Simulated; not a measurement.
## Single-point calculation of BaSn2

System: BaSn2 (3 atoms in the cell).
Method: DFT, PBEsol, all-electron LAPW, scalar-relativistic, no spin polarisation.

It belongs to a series of runs on one base structure; here: reactant 1, LAPW. Figures and captions count atoms from 1; the log counts them from 0 in places.

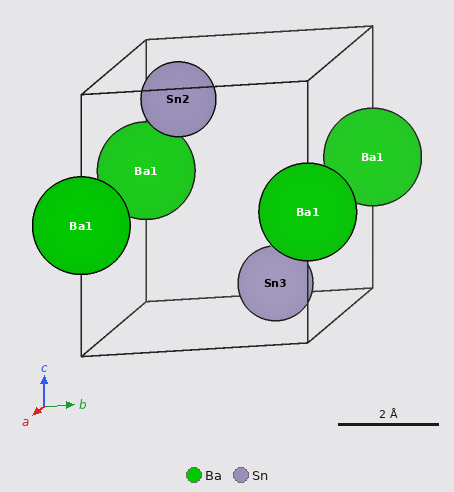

Figure 1. The structure (spheres-only view of the cell of the calculation, seen slightly off an axis; atoms are numbered from 1 in the order of the input).

Input:
```yaml
crystal:
  lattice:
    - [4.6814268854, 0.0, 0.0]
    - [-2.3407134427, 4.0542346088, 0.0]
    - [0.0, 0.0, 5.4248775522]
  atoms:
    - { symbol: Ba, position: [0.0, 0.0, 0.5] }
    - { symbol: Sn, position: [0.6666666667, 0.3333333333, 0.8949632433] }
    - { symbol: Sn, position: [0.3333333333, 0.6666666667, 0.1050367567] }
kpoints:
  mp_grid: { grid: [10, 10, 7] }
scf:
  occupations: { method: fermi_dirac, width: 0.05 }
hamiltonian:
  xc: pbesol
  pseudopotentials: { kind: all_electron, lapw: { basis_error: 0.0005 } }
output:
  forces: true
  stress: true
  eigenvalues: true
```

Run on 2 threads of Arm Neoverse V1, 24 GiB of memory available, shared host.

Run as:
```bash
dft run input.yaml --threads 2 --pin off --max-ram 5120MiB --backend cpu --events-out ev --progress --plain --runs-dir out
```

The program's output:
```
LAPW: plane waves up to 8.048 Å⁻¹, error target 5.0e-4 eV per atom; small_component_spin mean_spin; Sn in spheres of 1.467 Å, 22 of its electrons in bands, Dirac shells []; Ba in spheres of 1.467 Å, 28 of its electrons in bands, Dirac shells [] (how accurate: hamiltonian.pseudopotentials.lapw.basis_error, Limitations)
Engine: dft, aarch64-unknown-linux-gnu
Pseudopotentials: kind: all_electron
Pseudopotential: Ba, LAPW, valence charge 28, lapw/all_electron/scalar/gaussian/Ba, Koelling and Harmon's equation, gaussian nucleus
Pseudopotential: Sn, LAPW, valence charge 22, lapw/all_electron/scalar/gaussian/Sn, Koelling and Harmon's equation, gaussian nucleus
Functional definition: PBEsol
  exchange = pbesol_x
  correlation = pbesol_c
Crystal: 3 atoms, lattice volume = 102.962 Å³
Basis set: ecut = 246.76595352526562 eV, 883 PW (Γ), exchange–correlation at level 2
Bands: 44, of which v1, the nominal top of the filled ones, is band 36 counted from 1 (35 counted from 0)
Symmetry: 12 space group operations
Space group: P-3m1 (ITA 164), of the structure as read, at distance tolerance 4.7e-5 Å
k-points: 80 of 700
Non-local potential: Ba, projectors of the file, none
Non-local potential: Sn, projectors of the file, none
Initial density: superposition of atomic densities (chi_scale 0.1, normalization cell, long waves kept (reshape's long-wave potential 0.00 eV rms))
Initial wavefunctions: plane waves of lowest kinetic energy (no species holds an atomic orbital)
Functional: x = pbesol(κ = 0.804, μ = 0.12345679012345678), c = pbesol(β = 0.046)
iter 1 solved again at ethr=3.92e-4 eV; its pass at ethr=1.00e-1 eV (dr2=2.82e-1 eV) is discarded
SCF iter   1: F=—  HF=-557317.438875 eV  |F-HF|=—  |Δ(HF+E_count)|=         —  Δρ=1.28e-2  dr2=2.83e-1  ethr=3.92e-4  ⟨swp⟩=2.8  Hψ=22701  notcnv=0
preconditioner: auto → Kerker (q_TF=auto, 2.570 Å⁻¹)  [metal: Δε(μ)=0.062 eV  Ē_g=18.205 eV  σ=0.050 eV  W_gap=0.28  n_scr=22 (ndim 8)  ℏωp=22.0 eV  f_vac=0.000  D(μ)=0.18/eV (n_scr^D=0)]
SCF iter   2: F=—  HF=-557317.356718 eV  |F-HF|=—  |Δ(HF+E_count)|=   8.22e-2  Δρ=8.70e-3  dr2=1.42e-1  ethr=3.92e-4  ⟨swp⟩=2.0  Hψ=10963  notcnv=0
SCF iter   3: F=—  HF=-557317.340049 eV  |F-HF|=—  |Δ(HF+E_count)|=   1.67e-2  Δρ=5.02e-3  dr2=5.41e-2  ethr=1.98e-4  ⟨swp⟩=2.0  Hψ=10391  notcnv=0
SCF iter   4: F=—  HF=-557317.333346 eV  |F-HF|=—  |Δ(HF+E_count)|=   6.70e-3  Δρ=1.82e-3  dr2=8.65e-3  ethr=7.51e-5  ⟨swp⟩=2.0  Hψ=10917  notcnv=0
iter 5 solved again at ethr=8.19e-7 eV; its pass at ethr=1.20e-5 eV (dr2=5.90e-4 eV) is discarded
SCF iter   5: F=—  HF=-557317.331737 eV  |F-HF|=—  |Δ(HF+E_count)|=         —  Δρ=6.47e-4  dr2=5.86e-4  ethr=8.19e-7  ⟨swp⟩=2.0  Hψ=17528  notcnv=0
the basis was enlarged: its passes take 363.6 KiB over the memory plan, 2 of 2 planned eigensolver slots
SCF iter   6: F=—  HF=-557317.331627 eV  |F-HF|=—  |Δ(HF+E_count)|=   1.10e-4  Δρ=2.85e-4  dr2=1.74e-4  ethr=8.15e-7  ⟨swp⟩=2.0  Hψ=10340  notcnv=0
SCF iter   7: F=—  HF=-557317.331620 eV  |F-HF|=—  |Δ(HF+E_count)|=   7.06e-6  Δρ=1.36e-4  dr2=4.05e-5  ethr=2.42e-7  ⟨swp⟩=2.2  Hψ=10355  notcnv=0
SCF iter   8: F=—  HF=-557317.331623 eV  |F-HF|=—  |Δ(HF+E_count)|=   2.72e-6  Δρ=3.07e-5  dr2=2.29e-6  ethr=5.63e-8  ⟨swp⟩=3.0  Hψ=10595  notcnv=0
SCF iter   9: F=—  HF=-557317.331622 eV  |F-HF|=—  |Δ(HF+E_count)|=   2.28e-7  Δρ=1.44e-5  dr2=5.82e-7  ethr=3.18e-9  ⟨swp⟩=2.1  Hψ=10347  notcnv=0
SCF iter  10: F=—  HF=-557317.331622 eV  |F-HF|=—  |Δ(HF+E_count)|=   4.05e-8  Δρ=5.70e-6  dr2=1.09e-7  ethr=8.09e-10  ⟨swp⟩=2.6  Hψ=10384  notcnv=0
SCF iter  11: F=-557317.331622 eV  HF=-557317.331622 eV  |F-HF|=1.58e-8  |Δ(HF+E_count)|=   3.42e-8  Δρ=2.20e-6  dr2=1.44e-8  ethr=1.51e-10  ⟨swp⟩=3.0  Hψ=10488  notcnv=0
SCF 1 converged in 11 iterations: F = -557317.331622 eV  dr2 = 1.44e-8
```

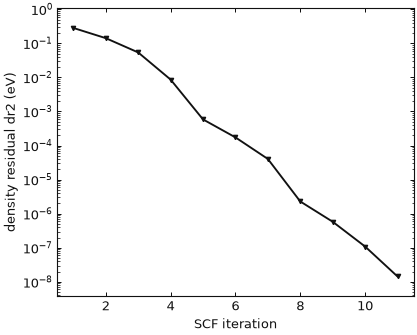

Figure 2. Convergence of the self-consistent field: density residual dr2 against the SCF iteration. The residual falls at every step.

```
SCF converged after 11 iterations
Free energy (F): -557317.331622 eV
Harris-Foulkes:  -557317.331622 eV  (|F-HF|=1.58e-8)
Internal energy: -557317.329127 eV  (E = F + TS)
E sigma→0 (E₀):  -557317.330375 eV
Entropy (-TS):   -0.002495 eV (-0.832 meV/atom)
Fermi energy:    11.942205 eV
--- Per-component energies (eV) ---
  E_band       = -3647.542874
  E_kinetic    = 589149.833455
  E_xc         = -14151.490035
  E_electrostatic = -1132315.672548  (all electrons and nuclei)
  E_smearing   = -0.002495  (= −TS)
  E_closure    = 0.000000  (closes the sum)
  E_atoms      = -557304.854078  (free atoms, spherical and without spin; not in F)
  Σ components = -557317.331622   (vs F -557317.331622, Δ=0.00e0)
  Basis errors (estimates in eV, not in F): energy 1.7e-4 per atom: plane waves 1.5e-4 (8.5e-5 summed), levels above the bands 7.8e-42, relativity 7.8e-9, radial functions 1.7e-5, core shells 1.1e-8; eigenvalues (radial functions only) 9.0e-6; not estimated: angular momenta, meshes, grids; target (lapw.basis_error) 5.0e-4; muffin-tin radii Sn 1.467 Å, Ba 1.467 Å
--- Forces (eV/Å), atoms counted from 1 ---
  atom   1  Ba    -0.00000000     0.00000000     0.00000000
  atom   2  Sn     0.00000000    -0.00000000     0.00216938
  atom   3  Sn     0.00000000     0.00000000    -0.00216938
  max |Σ_I F_I| component: 4.63e-18 eV/Å
--- Stress (GPa, compression-positive) ---
        0.028122      -0.000000       0.000000
       -0.000000       0.028122       0.000000
        0.000000      -0.000000       0.017863
  P = ⅓ Tr σ = 0.0247 GPa (0.247 kbar)
--- Band table (eV; the first three rows and the last of 80) ---
  k-point 0: bands = ["-225.8651", "-163.0848", "-163.0775", "-163.0775", "-117.2534", "-117.2523", "-73.0963", "-73.0963", "-73.0884", "-73.0884", "-73.0644", "-73.0625", "-72.0104", "-72.0073", "-72.0073", "-71.9987", "-71.9987", "-16.2679", "-9.5966", "-9.5966", "-9.4900", "-9.4900", "-9.3940", "-9.3649", "-9.3082", "-9.3082", "-9.2707", "-9.2707", "-1.6465", "-1.3700", "-1.3700", "2.1387", "8.0524", "10.5748", "10.5748", "10.5879", "12.2617", "13.9555", "13.9555", "14.6576", "14.8629", "14.8629", "15.4984", "15.4984"]
  k-point 1: bands = ["-225.8651", "-163.0848", "-163.0775", "-163.0775", "-117.2534", "-117.2523", "-73.0963", "-73.0963", "-73.0884", "-73.0884", "-73.0644", "-73.0625", "-72.0104", "-72.0073", "-72.0073", "-71.9987", "-71.9987", "-16.2675", "-9.5969", "-9.5969", "-9.4902", "-9.4902", "-9.3939", "-9.3647", "-9.3081", "-9.3081", "-9.2704", "-9.2704", "-1.6810", "-1.3691", "-1.3691", "2.2448", "7.7614", "10.6520", "10.6520", "10.7877", "12.3905", "13.4756", "13.4756", "14.7782", "14.7853", "14.7853", "15.8886", "15.8886"]
  k-point 2: bands = ["-225.8651", "-163.0848", "-163.0775", "-163.0775", "-117.2534", "-117.2523", "-73.0963", "-73.0963", "-73.0884", "-73.0884", "-73.0644", "-73.0625", "-72.0104", "-72.0073", "-72.0073", "-71.9987", "-71.9987", "-16.2668", "-9.5976", "-9.5976", "-9.4905", "-9.4905", "-9.3937", "-9.3641", "-9.3078", "-9.3078", "-9.2698", "-9.2698", "-1.7549", "-1.3670", "-1.3670", "2.4965", "7.1977", "10.8641", "10.8641", "11.1466", "12.7465", "12.8313", "12.8313", "14.2806", "14.2806", "14.5691", "16.7069", "16.9866"]
  k-point 79: bands = ["-225.8651", "-163.0848", "-163.0775", "-163.0775", "-117.2529", "-117.2527", "-73.0970", "-73.0931", "-73.0920", "-73.0877", "-73.0633", "-73.0631", "-72.0104", "-72.0073", "-72.0073", "-71.9987", "-71.9987", "-16.2482", "-9.6217", "-9.5082", "-9.4840", "-9.4259", "-9.4179", "-9.3890", "-9.3852", "-9.3030", "-9.2942", "-9.2470", "-1.6151", "-1.6119", "-1.5484", "4.1484", "4.7821", "8.9743", "10.0030", "10.2484", "13.4639", "14.0283", "14.5025", "15.2834", "15.6207", "16.0552", "17.1341", "17.5932"]
```

Key numbers:

| quantity | value |
| --- | --- |
| outcome | converged |
| space group (tolerance 0.01 Å) | P-3m1 (164) |
| electrons in bands (core shells apart) | 72 |
| free energy | −557317.3316 eV |
| Fermi energy | 11.942 eV |
| pressure | 0.02 GPa |
| largest force (length of the vector) | 0.002 eV/Å |
| wall time | 43 s (CPU time 85 s) |
| peak memory | 0.76 GiB |
